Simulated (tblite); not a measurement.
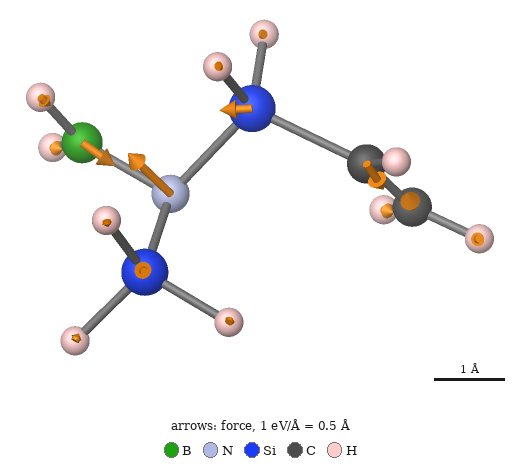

Starting geometry of C₂H₁₀BNSi₂ with the computed forces as orange arrows. Style: ball-and-stick. Shown at a tilt.

Computed with tblite, GFN2-xTB geometry optimisation, gas phase. 

Q: What follows when this structure is relaxed?

A: It isn't relaxed: the largest force vector, on the N atom, is 2.12 eV/Å. The final displacements have little in common with the starting forces (cosine between the two patterns 0.25). Over 232 geometry steps the energy falls by 101.0 kJ/mol. The largest move after the best rigid fit is that of an H atom, 2.08 Å. By element the largest moves are H 2.08 Å, C 0.73 Å, N 0.62 Å, Si 0.31 Å, B 0.28 Å. Near-neighbour distances that change, for instance: B–N 1.509 → 1.405 Å, N–Si 1.799 → 1.763 Å, C–Si 1.852 → 1.884 Å, C–C 1.339 → 1.324 Å. Among the angles between lasting bonds that change: B–N–Si 107.4° → 121.9°, B–N–Si 108.3° → 119.9°, Si–N–Si 107.7° → 118.2°. Among other motions, groups turn about C–Si by about 95°.

Cost: a run of the GFN2-xTB geometry optimisation behind this (16 atoms in its input) took 2.6 s of wall time on one thread of Arm Neoverse N1, with a peak memory of 0.18 GiB. The host was shared, so the time is rough.
